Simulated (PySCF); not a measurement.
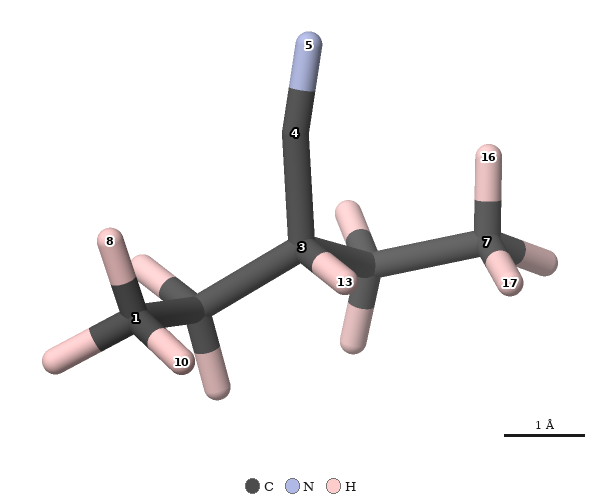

*The input geometry (stick view, seen at a tilt; atoms are numbered from 1 in the order of the input).*

Bond lengths as drawn: C–C 1.48 to 1.58 Å, C–H 1.05 to 1.17 Å and C–N 1.14 Å.

# C6H11N: NMR shielding calculation

- system: C6H11N
- method: GIAO KT3/pcSseg-1 NMR shielding, non-relativistic, IEF-PCM acetonitrile (PySCF 2.14.0)

The geometry comes from this level: GFN2-xTB, MD frame at 4975.5 fs, 300 K. Figures and captions count atoms from 1; the log counts them from 0 in places.

### Input
```
{"job": {"kind": "nmr", "xc": "KT3", "basis": "pcSseg-1", "pop": false, "solvent": "acetonitrile"}, "charge": 0, "multiplicity": 1}
C      1.709119     0.715608     0.722123
C      0.189724     0.646652     0.827671
C     -0.563881     1.310596    -0.357841
C     -0.429399     2.771960    -0.520142
N     -0.552798     3.875948    -0.773949
C     -2.088077     0.888911    -0.315611
C     -2.636121     1.080418    -1.774039
H      2.075006     1.742150     0.748380
H      2.171496     0.260491     1.697679
H      2.091415     0.174739    -0.173744
H     -0.034802     1.188203     1.742759
H     -0.160114    -0.377929     0.865454
H     -0.154374     0.886384    -1.245369
H     -2.706337     1.511456     0.352045
H     -2.191703    -0.060992     0.113070
H     -2.634447     2.150486    -1.924092
H     -1.966685     0.607675    -2.520860
H     -3.627990     0.687032    -1.938522
```

The first line tells a small driver script what to run in PySCF; the rest is the geometry in Å.

Command:
```bash
OMP_NUM_THREADS=1 python <driver script> task.json out
```

### Log
```
coarse grid: 14400 points
cycle   1  E = -294.5294232417  dE =  3.595e-01  |g| = 6.100e-01  |ddm| = 3.661e+00
cycle   2  E = -294.3286643679  dE =  2.008e-01  |g| = 1.100e+00  |ddm| = 1.501e+00
cycle   3  E = -294.6028538321  dE = -2.742e-01  |g| = 3.259e-01  |ddm| = 1.002e+00
cycle   4  E = -294.6281498692  dE = -2.530e-02  |g| = 4.285e-02  |ddm| = 2.495e-01
cycle   5  E = -294.6285558566  dE = -4.060e-04  |g| = 1.234e-02  |ddm| = 4.666e-02
cycle   6  E = -294.6285942513  dE = -3.839e-05  |g| = 2.983e-03  |ddm| = 1.633e-02
cycle   7  E = -294.6285964788  dE = -2.228e-06  |g| = 8.190e-04  |ddm| = 3.653e-03
final grid: 137336 points
cycle   8  E = -294.6185498796  dE = -2.403e-04  |g| = 5.970e-03  |ddm| = 5.786e-02
cycle   9  E = -294.6185320144  dE =  1.787e-05  |g| = 1.067e-02  |ddm| = 1.364e-02
cycle  10  E = -294.6185546536  dE = -2.264e-05  |g| = 3.686e-03  |ddm| = 9.595e-03
cycle  11  E = -294.6185578045  dE = -3.151e-06  |g| = 4.194e-04  |ddm| = 2.689e-03
cycle  12  E = -294.6185578434  dE = -3.890e-08  |g| = 1.880e-04  |ddm| = 4.940e-04
cycle  13  E = -294.6185578527  dE = -9.220e-09  |g| = 2.538e-05  |ddm| = 1.898e-04
cycle  14  E = -294.6185578528  dE = -1.580e-10  |g| = 7.542e-06  |ddm| = 3.141e-05
```

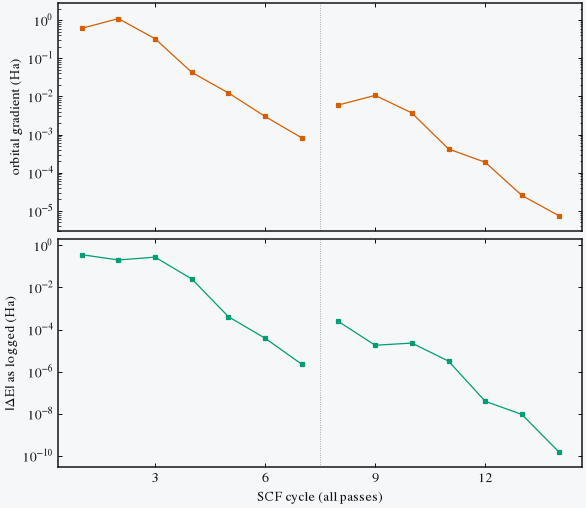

*Convergence of the self-consistent field: orbital gradient and size of the energy change against the SCF cycle. The dotted line marks the change from a coarse to the final integration grid.*

The first 7 cycles use a coarse grid, the final grid takes over at cycle 8, and the field converges after 14 cycles in all.

```
converged SCF energy = -294.6185578528

GIAO shielding tensors (ppm)
atom      isotropic    diamagn.    paramagn.     s11        s22        s33       span
  0 C      160.871     246.691     -85.819    144.697    158.680    179.238     34.541
  1 C      150.629     245.527     -94.898    127.891    154.833    169.162     41.271
  2 C      142.148     251.416    -109.268    126.780    134.473    165.191     38.411
  3 C       66.484     260.368    -193.884    -45.767    -42.529    287.748    333.515
  4 N        1.789     343.239    -341.450   -164.103   -131.941    301.411    465.515
  5 C      147.757     244.382     -96.625    127.201    141.363    174.709     47.509
  6 C      165.800     245.569     -79.769    143.131    169.960    184.310     41.179
  7 H       30.132      29.470       0.662     26.201     29.400     34.793      8.592
  8 H       28.619      27.253       1.366     24.518     26.058     35.280     10.762
  9 H       29.815      30.192      -0.377     26.111     27.936     35.398      9.287
 10 H       29.613      31.332      -1.718     25.103     30.283     33.454      8.351
 11 H       30.107      33.377      -3.270     24.315     31.316     34.690     10.374
 12 H       30.038      34.990      -4.952     27.352     30.411     32.350      4.997
 13 H       29.581      29.628      -0.047     26.484     28.493     33.766      7.282
 14 H       30.922      33.052      -2.130     26.259     30.834     35.672      9.413
 15 H       30.067      28.389       1.678     25.609     30.051     34.542      8.934
 16 H       30.390      29.701       0.688     26.291     29.302     35.577      9.285
 17 H       30.528      26.863       3.666     26.169     27.578     37.839     11.670
```

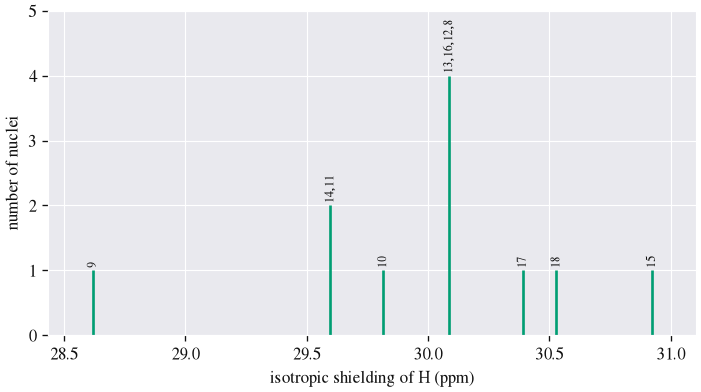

*Isotropic shieldings of the hydrogen nuclei in this fixed geometry, labelled by atom number; shielding grows to the right, so chemical shift grows to the left.*

The least shielded is H9 (28.6 ppm), the most shielded H15 (30.9 ppm).

### Key numbers

```csv
quantity,value
outcome,converged
total energy,−294.618558 hartree
HOMO,−7.58 eV
LUMO,−0.56 eV
dipole moment,4.96 D
"isotropic shielding, C",66.5 to 165.8 ppm
"isotropic shielding, N",1.8 ppm
"isotropic shielding, H",28.6 to 30.9 ppm
hardware,"1 CPU thread, shared host"
wall time,31 s
peak memory,0.72 GiB
```

Hardware used: one thread of Arm Neoverse N1. The machine was shared with other jobs.
